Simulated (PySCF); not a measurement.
**Run report: C$_{6}$H$_{9}$FO$_{2}$, NMR shielding calculation**

The run: NMR shielding calculation of C$_{6}$H$_{9}$FO$_{2}$. Method and program: GIAO PBE0/pcSseg-1 NMR shielding, non-relativistic, gas phase (PySCF 2.14.0).

The geometry comes from this level: GFN2-xTB. Figures and captions count atoms from 1; the log counts them from 0 in places.

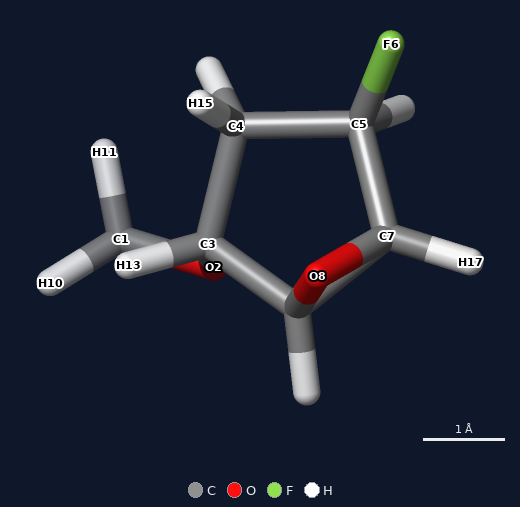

The structure (stick view, seen at a tilt; atoms are numbered from 1 in the order of the input). Bond lengths as drawn: C–C 1.46 to 1.54 Å, C–F 1.38 Å, C–H 1.08 to 1.10 Å and C–O 1.39 to 1.41 Å.

### Input file
```
{"job": {"kind": "nmr", "xc": "PBE0", "basis": "pcSseg-1", "pop": false}, "charge": 0, "multiplicity": 1}
C      2.531297    -0.463040     0.308116
O      1.261293    -0.836272    -0.172539
C      0.427525     0.250894    -0.506226
C     -0.320314     0.844862     0.705726
C     -1.601972     0.013247     0.842117
F     -2.615343     0.746754     1.412829
C     -1.917829    -0.418787    -0.576911
O     -1.766665     0.582457    -1.541961
C     -0.697690    -0.293402    -1.376078
H      3.083109     0.114726    -0.442957
H      2.464751     0.127877     1.227657
H      3.060767    -1.390471     0.514802
H      1.008891     1.021304    -1.034042
H      0.281799     0.814255     1.611165
H     -0.602963     1.876465     0.496834
H     -1.466931    -0.871111     1.476692
H     -2.684201    -1.159436    -0.759947
H     -0.454284    -0.954005    -2.196934
```

The first line tells a small driver script what to run in PySCF; the rest is the geometry in Å.

Run on 1 CPU thread, shared host.

Launch command:
```bash
OMP_NUM_THREADS=1 python <driver script> task.json out
```

### What the program printed
```
coarse grid: 15360 points
cycle   1  E = -483.5044933726  dE =  1.562e+00  |g| = 8.197e-01  |ddm| = 3.786e+00
cycle   2  E = -483.3631085236  dE =  1.414e-01  |g| = 1.237e+00  |ddm| = 1.699e+00
cycle   3  E = -483.6215484257  dE = -2.584e-01  |g| = 1.045e-01  |ddm| = 1.133e+00
cycle   4  E = -483.6232186563  dE = -1.670e-03  |g| = 5.261e-02  |ddm| = 1.203e-01
cycle   5  E = -483.6237292619  dE = -5.106e-04  |g| = 1.313e-02  |ddm| = 5.228e-02
cycle   6  E = -483.6237544233  dE = -2.516e-05  |g| = 5.111e-03  |ddm| = 1.307e-02
cycle   7  E = -483.6237593814  dE = -4.958e-06  |g| = 4.417e-04  |ddm| = 4.093e-03
final grid: 149616 points
cycle   8  E = -483.7063792683  dE = -4.852e-05  |g| = 1.446e-02  |ddm| = 4.216e-02
cycle   9  E = -483.7063303113  dE =  4.896e-05  |g| = 2.217e-02  |ddm| = 2.548e-02
cycle  10  E = -483.7064177256  dE = -8.741e-05  |g| = 1.557e-03  |ddm| = 1.610e-02
cycle  11  E = -483.7064182024  dE = -4.768e-07  |g| = 3.263e-04  |ddm| = 1.446e-03
cycle  12  E = -483.7064182154  dE = -1.307e-08  |g| = 1.829e-04  |ddm| = 3.720e-04
cycle  13  E = -483.7064182214  dE = -5.965e-09  |g| = 2.532e-05  |ddm| = 1.677e-04
cycle  14  E = -483.7064182215  dE = -1.227e-10  |g| = 5.292e-06  |ddm| = 2.859e-05
```

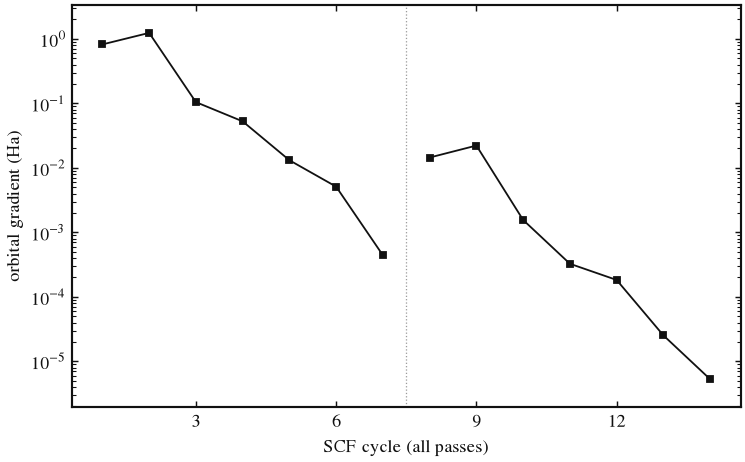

Convergence of the self-consistent field: orbital gradient against the SCF cycle. The dotted line marks the change from a coarse to the final integration grid. The first 7 cycles use a coarse grid, the final grid takes over at cycle 8, and the field converges after 14 cycles in all.

```
converged SCF energy = -483.7064182215

GIAO shielding tensors (ppm)
atom      isotropic    diamagn.    paramagn.     s11        s22        s33       span
  0 C      127.503     243.110    -115.608     92.032    106.902    183.574     91.541
  1 O      303.894     397.755     -93.861    277.088    290.248    344.346     67.258
  2 C      102.988     243.485    -140.497     79.010     87.296    142.658     63.649
  3 C      154.375     247.551     -93.176    131.948    154.565    176.612     44.664
  4 C       89.195     243.154    -153.959     51.664     78.789    137.133     85.469
  5 F      407.804     467.689     -59.885    376.238    407.298    439.875     63.637
  6 C      132.692     255.710    -123.017     89.716    123.532    184.829     95.114
  7 O      310.871     398.143     -87.272    167.041    371.058    394.514    227.473
  8 C      131.903     247.839    -115.937     85.232    125.674    184.802     99.570
  9 H       28.573      28.286       0.287     24.432     26.038     35.250     10.818
 10 H       28.282      29.400      -1.118     23.754     26.624     34.468     10.714
 11 H       27.951      27.993      -0.042     23.816     25.267     34.771     10.955
 12 H       27.986      31.504      -3.518     24.779     28.382     30.797      6.018
 13 H       29.591      30.585      -0.995     24.994     29.353     34.425      9.430
 14 H       30.077      30.014       0.063     26.624     27.724     35.882      9.258
 15 H       26.482      29.953      -3.471     22.792     27.719     28.935      6.143
 16 H       28.437      30.623      -2.186     22.313     25.869     37.129     14.816
 17 H       28.685      30.548      -1.863     22.707     26.428     36.920     14.213
```

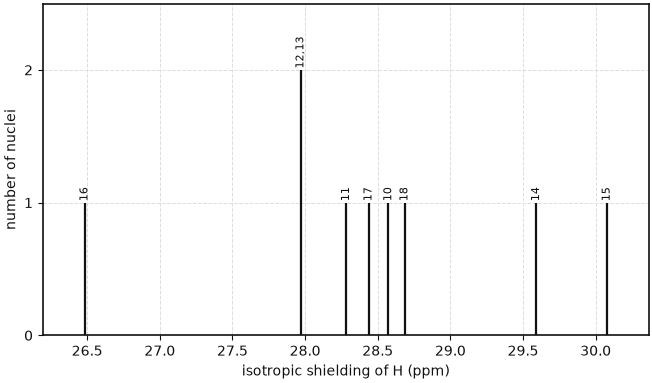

Isotropic shieldings of the hydrogen nuclei in this fixed geometry, labelled by atom number; shielding grows to the right, so chemical shift grows to the left. The least shielded is H16 (26.5 ppm), the most shielded H15 (30.1 ppm).

### Summary

| quantity | value |
| --- | --- |
| outcome | converged |
| total energy | −483.706418 hartree |
| HOMO | −7.66 eV |
| LUMO | 1.35 eV |
| dipole moment | 2.96 D |
| isotropic shielding, C | 89.2 to 154.4 ppm |
| isotropic shielding, O | 303.9 to 310.9 ppm |
| isotropic shielding, F | 407.8 ppm |
| isotropic shielding, H | 26.5 to 30.1 ppm |
| wall time | 29 s |
| peak memory | 0.89 GiB |

### Remarks

Settings chosen away from the usual ones: PBE0/pcSseg-1.

Hardware used: one thread of Arm Neoverse V1. The machine was shared with other jobs.
